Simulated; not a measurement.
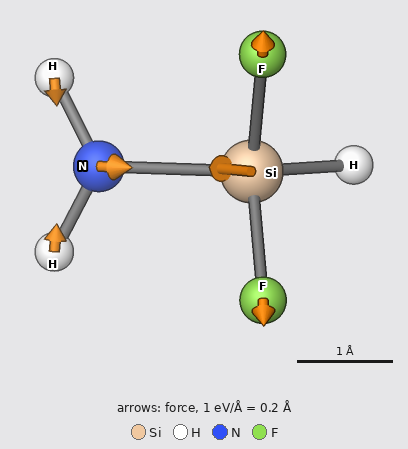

Starting geometry of SiNH₃F₂ with the computed forces as orange arrows. A ball-and-stick model, seen at a tilt.

The run prepares the start of a later molecular dynamics calculation, from a guessed geometry.

All numbers below come from an electronic-structure code, RKS B3LYP-D4/STO-3G. (no spin polarisation; force threshold 0.02 eV/Å; at most 40 steps)

Q: What follows when this structure is relaxed?

A: It isn't relaxed: the largest force vector, on the Si atom, is 4.10 eV/Å. The final displacements have little in common with the starting forces (cosine between the two patterns 0.24). The energy falls by 0.466 eV in 21 accepted moves (27 points after the start). Largest force component: 4.1 eV/Å at the start, 0.015 eV/Å at the end. The line search rejected the trial steps at points 7, 11, 13, 20, 24, 26 of the run, counted from 0. The forces were under the threshold at step 4 (counted from 0), but the run went on from there. The atom that moves furthest after the best rigid fit is an H atom (1.05 Å). Largest moves by element: H 1.05 Å, F 0.38 Å, N 0.23 Å, Si 0.07 Å. Among the contacts that change: N–Si 1.820 → 1.739 Å, F–Si 1.589 → 1.636 Å, H–N 1.060 → 1.041 Å, H–Si 1.460 → 1.452 Å. Among the angles between lasting bonds that change: H–N–H 120.0° → 107.4°, F–Si–F 109.5° → 104.8°, Si–N–H 120.0° → 115.8°.

Limits of the set-up: STO-3G is a minimal basis, so the numbers are rough.

Timing: the B3LYP-D4/STO-3G relaxation behind this (7 atoms in its input) needed 21 s (wall time) on one thread of Intel Xeon 6975P-C (Granite Rapids), with a peak memory of 0.13 GiB. Command: `dft run input.yaml --threads 1 --pin off --max-ram 2048MiB --backend cpu --events-out ev --progress --plain --runs-dir out`. The host was shared, so the time is rough. The program was a development build.
